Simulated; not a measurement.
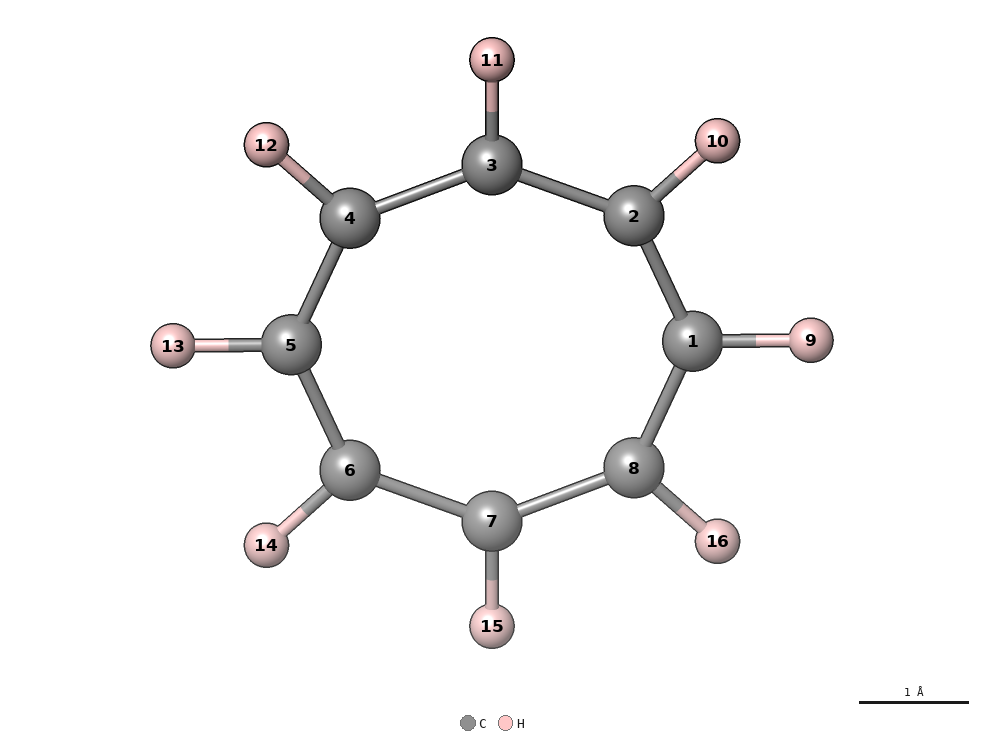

(Drawn from a calculation with the program.)

Orthographic view. Atoms fade into the background with distance from the viewer. State: charge +2, singlet. Geometry: a fixed input geometry, not necessarily a minimum.

List the bonded neighbours of every atom.

C1: C2, C8, H9
C2: C1, C3, H10
C3: C2, C4, H11
C4: C3, C5, H12
C5: C4, C6, H13
C6: C5, C7, H14
C7: C6, C8, H15
C8: C1, C7, H16
(terminal hydrogens appear only as neighbours)
